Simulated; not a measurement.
## Nudged elastic band of SiH₄ClF

The run: nudged elastic band of SiH₄ClF. Method and program: RKS PBE-D4/def2-SVP.

It belongs to a series of runs on one base structure; here: band between the two ends. Figures and captions count atoms from 1; the log counts them from 0 in places.

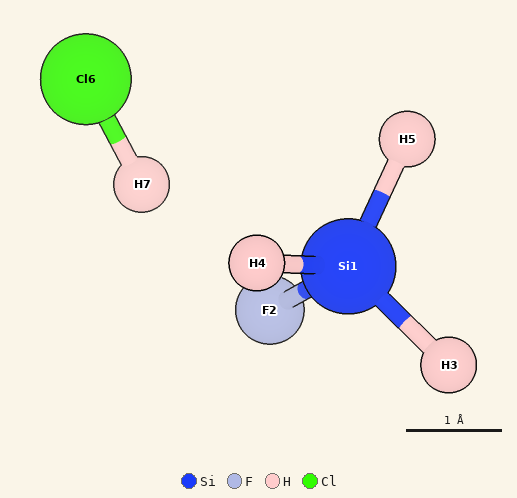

*The structure as given in the input (ball-and-stick view, seen at a tilt; atoms are numbered from 1 in the order of the input).*

Bond lengths as drawn: Cl–H 1.31 Å, F–Si 1.66 Å and H–Si 1.50 Å.

Summary:

```tsv
quantity	value
outcome	converged
highest image above the start	1.139 eV
highest image above the end	0.768 eV
hardware	2 threads of Arm Neoverse V1, 24 GiB of memory available, shared host
wall time	56 s (CPU time 1.8 min)
peak memory	0.13 GiB
```

Notes:

Whether the highest image is a saddle point, and of what order, was not checked.

Input file:
```yaml
crystal:
  periodic: [false, false, false]
  atoms:
    - { symbol: Si, position_ang: [0.253856, 6.7e-05, -0.121125] }
    - { symbol: F, position_ang: [0.106203, -2.9e-05, 1.532457] }
    - { symbol: H, position_ang: [1.72308, 0.000224, -0.418675] }
    - { symbol: H, position_ang: [-0.393431, 1.240648, -0.653066] }
    - { symbol: H, position_ang: [-0.39323, -1.240618, -0.65307] }
    - { symbol: Cl, position_ang: [-3.000659, 6.3e-05, 1.490048] }
    - { symbol: H, position_ang: [-1.767018, -0.000355, 1.920032] }
basis:
  gaussian: { orbitals: def2-SVP }
hamiltonian:
  xc: pbe
  dispersion: d4
neb:
  order_check: false
  images: 8
  f_tol: 0.05
  max_iterations: 60
  climbing: false
  final_atoms:
    - { symbol: Si, position_ang: [-0.41132041, -7.898e-05, -0.53078235] }
    - { symbol: F, position_ang: [0.03244724, 0.00062681, 2.88111723] }
    - { symbol: H, position_ang: [0.75851656, -0.000438, 0.39749298] }
    - { symbol: H, position_ang: [-0.44758792, 1.23096665, -1.38430265] }
    - { symbol: H, position_ang: [-0.44762981, -1.23056434, -1.38510975] }
    - { symbol: Cl, position_ang: [-2.14932334, -0.00043744, 0.66442792] }
    - { symbol: H, position_ang: [-0.80630133, -7.47e-05, 2.45375761] }
  initial_path:
    images:
      - { positions_ang: [[0.253856, 6.7e-05, -0.121125], [0.106203, -2.9e-05, 1.532457], [1.72308, 0.000224, -0.418675], [-0.393431, 1.240648, -0.653066], [-0.39323, -1.240618, -0.65307], [-3.000659, 6.3e-05, 1.490048], [-1.767018, -0.000355, 1.920032]] }
      - { positions_ang: [[0.20002445, 6.277e-05, -0.09123643], [0.07369332, -3.845e-05, 1.62584087], [1.65148068, 0.00020432, -0.42251599], [-0.45332084, 1.22971493, -0.61703138], [-0.45314152, -1.22966974, -0.61706649], [-2.84806533, 2.776e-05, 1.31844671], [-1.64186975, -0.00030159, 1.90016371]] }
      - { positions_ang: [[0.14619289, 5.854e-05, -0.06134786], [0.04118363, -4.789e-05, 1.71922474], [1.57988136, 0.00018463, -0.42635698], [-0.51321068, 1.21878185, -0.58099675], [-0.51305305, -1.21872148, -0.58106299], [-2.69547166, -7.47e-06, 1.14684543], [-1.51672149, -0.00024818, 1.88029542]] }
      - { positions_ang: [[0.09236134, 5.431e-05, -0.03145929], [0.00867395, -5.734e-05, 1.81260861], [1.50828204, 0.00016495, -0.43019797], [-0.57310052, 1.20784878, -0.54496213], [-0.57296457, -1.20777322, -0.54505948], [-2.54287799, -4.271e-05, 0.97524414], [-1.39157324, -0.00019476, 1.86042713]] }
      - { positions_ang: [[0.03852979, 5.008e-05, -0.00157073], [-0.02383574, -6.679e-05, 1.90599248], [1.43668273, 0.00014527, -0.43403896], [-0.63299037, 1.1969157, -0.50892751], [-0.6328761, -1.19682496, -0.50905598], [-2.39028433, -7.795e-05, 0.80364285], [-1.26642498, -0.00014135, 1.84055884]] }
      - { positions_ang: [[-0.0353787, 3.386e-05, -0.04708821], [-0.03203082, 6.08e-06, 2.05584362], [1.32950901, 7.171e-05, -0.34335363], [-0.6390078, 1.19584, -0.59017602], [-0.63892052, -1.19570788, -0.59039373], [-2.29569147, -0.00013355, 0.71190729], [-1.15967869, -0.00011021, 1.89986168]] }
      - { positions_ang: [[-0.12936413, 5.65e-06, -0.16801174], [-0.01591131, 0.00016126, 2.26216202], [1.1867609, -5.572e-05, -0.15814198], [-0.59115283, 1.20462166, -0.78870768], [-0.59109784, -1.204422, -0.78907273], [-2.25909944, -0.00020953, 0.70003745], [-1.07133435, -0.00010133, 2.03833567]] }
      - { positions_ang: [[-0.22334956, -2.256e-05, -0.28893528], [0.00020821, 0.00031645, 2.46848043], [1.04401279, -0.00018315, 0.02706968], [-0.54329786, 1.21340332, -0.98723934], [-0.54327516, -1.21313611, -0.98775174], [-2.22250741, -0.0002855, 0.6881676], [-0.98299001, -9.245e-05, 2.17680965]] }
      - { positions_ang: [[-0.31733498, -5.077e-05, -0.40985881], [0.01632773, 0.00047163, 2.67479883], [0.90126468, -0.00031058, 0.21228133], [-0.49544289, 1.22218499, -1.185771], [-0.49545248, -1.22185022, -1.18643075], [-2.18591537, -0.00036147, 0.67629776], [-0.89464567, -8.357e-05, 2.31528363]] }
      - { positions_ang: [[-0.41132041, -7.898e-05, -0.53078235], [0.03244724, 0.00062681, 2.88111723], [0.75851656, -0.000438, 0.39749298], [-0.44758792, 1.23096665, -1.38430265], [-0.44762981, -1.23056434, -1.38510975], [-2.14932334, -0.00043744, 0.66442792], [-0.80630133, -7.47e-05, 2.45375761]] }
```

Launch command:
```bash
dft run input.yaml --threads 2 --pin off --max-ram 3072MiB --backend cpu --events-out ev --progress --plain --runs-dir out
```

The program's output:
```
Engine: dft, aarch64-unknown-linux-gnu
Functional definition: PBE
  parameter kappa = 0.804
  parameter beta = 0.06672455060314922
  exchange = pbe_x(kappa = kappa, mu = beta*pi^2/3)
  correlation = pbe_c(beta = beta)
771 factors; their error is unknown
mean field evaluation 1: about -23161.4027 eV, gradient 2.9e1 eV
mean field evaluation 2: about -23158.4638 eV, gradient 5.4e1 eV
mean field evaluation 4: about -23162.8726 eV, gradient 1.4e0 eV
mean field evaluation 8: about -23162.8219 eV, gradient 2.5e-2 eV
mean field -23162.82186476 eV, -851.2180032052 hartree, gradient 2.0e-5 eV, S^2 0.000000; 0 other end points of the search recorded, 0 dependent functions left out
the calculation of the forces begins
reference -23162.82189513 eV, -851.2180043216 hartree; 22, 22 occupied and 48, 48 virtual orbitals, 771 factors
771 factors; their error is unknown
mean field evaluation 16: about -23158.1903 eV, gradient 5.4e1 eV
mean field -23162.44418443 eV, -851.2041237094 hartree, gradient 1.7e-5 eV, S^2 0.000000; 0 other end points of the search recorded, 0 dependent functions left out
[... from here on the field's lines of each further geometry are left out, up to the last ...]
NEB iter   1: max|band force component| = 5.243e0 eV/Å  barrier→ = 2.1152 eV  barrier← = 1.7445 eV  Δτ_max = 0.2000 Å  (233 SCF iters)
NEB iter   2: max|band force component| = 1.898e0 eV/Å  barrier→ = 1.4202 eV  barrier← = 1.0496 eV  Δτ_max = 0.1938 Å  (216 SCF iters)
NEB iter   3: max|band force component| = 9.066e-1 eV/Å  barrier→ = 1.2210 eV  barrier← = 0.8504 eV  Δτ_max = 0.1408 Å  (214 SCF iters)
NEB iter   4: max|band force component| = 8.265e-1 eV/Å  barrier→ = 1.2350 eV  barrier← = 0.8644 eV  Δτ_max = 0.0581 Å  (210 SCF iters)
NEB iter   5: max|band force component| = 4.751e-1 eV/Å  barrier→ = 1.1725 eV  barrier← = 0.8019 eV  Δτ_max = 0.0507 Å  (214 SCF iters)
NEB iter   6: max|band force component| = 2.789e-1 eV/Å  barrier→ = 1.1420 eV  barrier← = 0.7714 eV  Δτ_max = 0.0229 Å  (209 SCF iters)
NEB iter   7: max|band force component| = 1.160e-1 eV/Å  barrier→ = 1.1392 eV  barrier← = 0.7686 eV  Δτ_max = 0.0118 Å  (193 SCF iters)
the calculation of the forces begins
reference -23162.37571840 eV, -851.2016076292 hartree; 22, 22 occupied and 48, 48 virtual orbitals, 771 factors
771 factors; their error is unknown
mean field evaluation 640: about -23161.6666 eV, gradient 8.4e-6 eV
mean field -23161.66655225 eV, -851.1755462538 hartree, gradient 8.4e-6 eV, S^2 0.000000; 1 other end points of the search recorded, 0 dependent functions left out
the calculation of the forces begins
reference -23161.66658051 eV, -851.1755472921 hartree; 22, 22 occupied and 48, 48 virtual orbitals, 771 factors
NEB iter   8: max|band force component| = 4.058e-2 eV/Å  barrier→ = 1.1388 eV  barrier← = 0.7682 eV  Δτ_max = 0.0000 Å  (372 SCF iters)
```

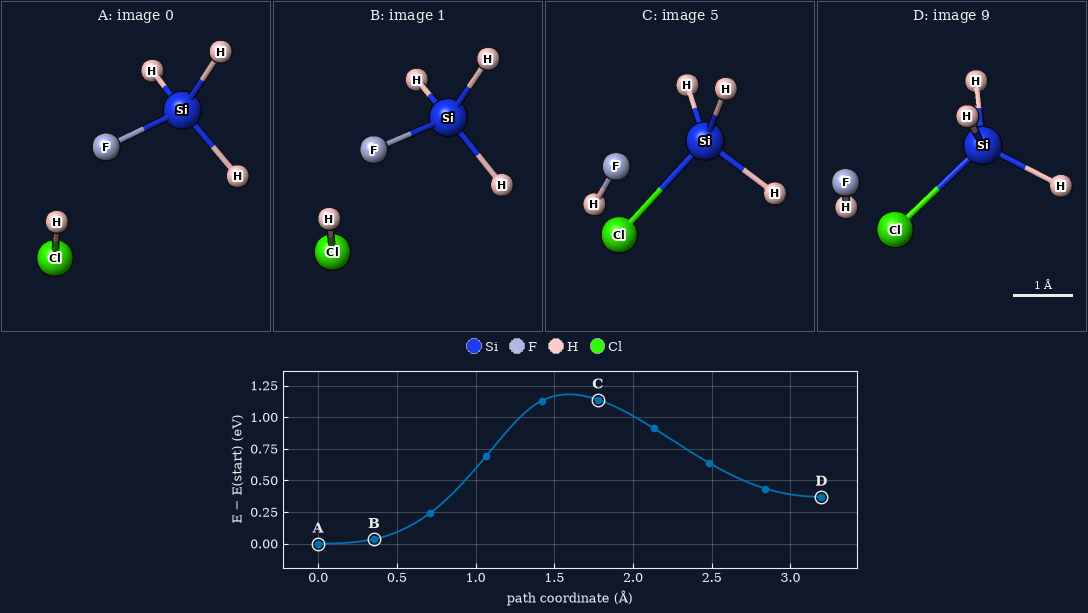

*Images of the last band (counted from 0; ball-and-stick, seen at an oblique angle) above the energy along the path; the line is a cubic interpolation that uses the forces.*

The highest image is number 5, 1.139 eV above the start and 0.768 eV above the end; the end lies 0.371 eV above the start. The path is 3.20 Å long. The band converged in 8 iterations.

```
Total energy: -23161.78260968 eV, -851.1798112855 hartree
Atom 0 at    -0.274151    -0.000079    -0.153409 Å, force    -0.098113    -0.000115    -0.084581 eV/Å
Atom 1 at     0.013135     0.000551     2.023469 Å, force    -0.029441     0.000298     0.204031 eV/Å
Atom 2 at     1.223455    -0.000401     0.052471 Å, force    -0.127677    -0.000235     0.074147 eV/Å
Atom 3 at    -0.556206     1.273401    -0.885515 Å, force    -0.001632     0.005861    -0.108207 eV/Å
Atom 4 at    -0.556348    -1.272961    -0.886516 Å, force    -0.001719    -0.005746    -0.108646 eV/Å
Atom 5 at    -2.335045    -0.000698     0.877496 Å, force     0.083288    -0.000282    -0.128363 eV/Å
Atom 6 at    -0.986039     0.000187     2.068604 Å, force     0.175294     0.000219     0.151618 eV/Å
Dipole moment:     0.113775     0.000081    -0.022873 e Å
this run last wrote the band of iteration 8 to [file]
```

The last band as extended XYZ (Å, eV, eV/Å):
```
7
Properties=species:S:1:pos:R:3:forces:R:3 image=0 energy=-23162.92138
Si    0.2539    0.0001   -0.1211    0.0129   0.0000  -0.0055
F     0.1062    0.0000    1.5325   -0.0026   0.0000  -0.0010
H     1.7231    0.0002   -0.4187    0.0010  -0.0001   0.0020
H    -0.3934    1.2406   -0.6531   -0.0048   0.0028   0.0027
H    -0.3932   -1.2406   -0.6531   -0.0047  -0.0028   0.0025
Cl   -3.0007    0.0001    1.4900    0.0095  -0.0001   0.0068
H    -1.7670   -0.0004    1.9200   -0.0114   0.0002  -0.0075
7
Properties=species:S:1:pos:R:3:forces:R:3 image=1 energy=-23162.88557
Si    0.1793    0.0001   -0.0796    0.0847   0.0000  -0.0167
F     0.1209    0.0001    1.5874    0.0237  -0.0001  -0.0371
H     1.6439    0.0000   -0.3762    0.0774   0.0001  -0.1097
H    -0.4795    1.2390   -0.6023    0.0408   0.0004   0.0380
H    -0.4796   -1.2387   -0.6024    0.0408  -0.0004   0.0381
Cl   -2.8208   -0.0004    1.3030   -0.1448   0.0001   0.0824
H    -1.6354   -0.0001    1.8667   -0.1225  -0.0001   0.0050
7
Properties=species:S:1:pos:R:3:forces:R:3 image=2 energy=-23162.68023
Si    0.0717    0.0001   -0.0581    0.3298   0.0001  -0.0319
F     0.0900    0.0003    1.6355    0.0905  -0.0003  -0.2172
H     1.5444   -0.0002   -0.2342    0.3135   0.0002  -0.3311
H    -0.5318    1.2388   -0.6513    0.0495  -0.0268   0.1942
H    -0.5319   -1.2385   -0.6516    0.0495   0.0269   0.1947
Cl   -2.6355   -0.0005    1.1966   -0.3945   0.0001   0.2361
H    -1.4780    0.0000    1.8597   -0.4383  -0.0002  -0.0448
7
Properties=species:S:1:pos:R:3:forces:R:3 image=3 energy=-23162.23174
Si   -0.0548    0.0000   -0.0485    0.5343   0.0003   0.1236
F     0.0560    0.0004    1.7185    0.1916  -0.0004  -0.5898
H     1.4254   -0.0003   -0.1072    0.4473   0.0002  -0.3733
H    -0.5522    1.2488   -0.7253    0.0202  -0.0742   0.3127
H    -0.5523   -1.2485   -0.7258    0.0202   0.0743   0.3135
Cl   -2.4857   -0.0006    1.1075   -0.3780   0.0002   0.4795
H    -1.3075    0.0001    1.8774   -0.8356  -0.0004  -0.2662
7
Properties=species:S:1:pos:R:3:forces:R:3 image=4 energy=-23161.79159
Si   -0.1773    0.0000   -0.0805    0.2149   0.0000   0.1295
F     0.0136    0.0005    1.8503   -0.0357  -0.0001  -0.3318
H     1.3213   -0.0003   -0.0243    0.1624   0.0001  -0.1287
H    -0.5597    1.2632   -0.7965    0.0040  -0.0309   0.1580
H    -0.5598   -1.2628   -0.7973    0.0040   0.0310   0.1582
Cl   -2.4009   -0.0006    1.0009   -0.1298   0.0000   0.2012
H    -1.1085    0.0001    1.9439   -0.2198  -0.0001  -0.1864
7
Properties=species:S:1:pos:R:3:forces:R:3 image=5 energy=-23161.78258
Si   -0.2742   -0.0001   -0.1534   -0.0981  -0.0001  -0.0846
F     0.0131    0.0006    2.0235   -0.0294   0.0003   0.2040
H     1.2235   -0.0004    0.0525   -0.1277  -0.0002   0.0741
H    -0.5562    1.2734   -0.8855   -0.0016   0.0059  -0.1082
H    -0.5563   -1.2730   -0.8865   -0.0017  -0.0057  -0.1086
Cl   -2.3350   -0.0007    0.8775    0.0833  -0.0003  -0.1284
H    -0.9860    0.0002    2.0686    0.1753   0.0002   0.1516
7
Properties=species:S:1:pos:R:3:forces:R:3 image=6 energy=-23162.00854
Si   -0.3308   -0.0001   -0.2534   -0.1410  -0.0001  -0.2175
F     0.0203    0.0007    2.2296    0.0712   0.0006   0.4416
H     1.1180   -0.0005    0.1586   -0.2458  -0.0004   0.1680
H    -0.5341    1.2756   -1.0001    0.0032   0.0053  -0.2540
H    -0.5343   -1.2750   -1.0013    0.0030  -0.0052  -0.2547
Cl   -2.2700   -0.0008    0.7907    0.1596  -0.0004  -0.1277
H    -0.9402    0.0002    2.1724    0.1497   0.0002   0.2442
7
Properties=species:S:1:pos:R:3:forces:R:3 image=7 energy=-23162.28458
Si   -0.3664   -0.0002   -0.3545   -0.0898   0.0000  -0.2082
F     0.0294    0.0008    2.4380    0.0654   0.0005   0.4081
H     0.9966   -0.0007    0.2675   -0.2537  -0.0004   0.1749
H    -0.5072    1.2690   -1.1264    0.0145  -0.0129  -0.2546
H    -0.5074   -1.2684   -1.1278    0.0145   0.0132  -0.2552
Cl   -2.2130   -0.0008    0.7417    0.1238  -0.0004  -0.0506
H    -0.9032    0.0002    2.2580    0.1253   0.0001   0.1855
7
Properties=species:S:1:pos:R:3:forces:R:3 image=8 energy=-23162.48599
Si   -0.3916   -0.0002   -0.4449   -0.0378   0.0000  -0.1003
F     0.0371    0.0009    2.6455    0.0322   0.0003   0.2185
H     0.8623   -0.0007    0.3666   -0.1482  -0.0003   0.0905
H    -0.4750    1.2516   -1.2578    0.0158  -0.0189  -0.1429
H    -0.4751   -1.2510   -1.2592    0.0158   0.0191  -0.1432
Cl   -2.1722   -0.0008    0.7074    0.0477  -0.0003  -0.0159
H    -0.8567    0.0002    2.3390    0.0746   0.0001   0.0933
7
Properties=species:S:1:pos:R:3:forces:R:3 image=9 energy=-23162.55077
Si   -0.4113   -0.0001   -0.5308    0.0009   0.0000  -0.0014
F     0.0324    0.0006    2.8811    0.0008   0.0000   0.0008
H     0.7585   -0.0004    0.3975    0.0003   0.0000  -0.0001
H    -0.4476    1.2310   -1.3843   -0.0003  -0.0001   0.0006
H    -0.4476   -1.2306   -1.3851   -0.0004   0.0001   0.0005
Cl   -2.1493   -0.0004    0.6644   -0.0008  -0.0001  -0.0003
H    -0.8063   -0.0001    2.4538   -0.0006   0.0001  -0.0001
```
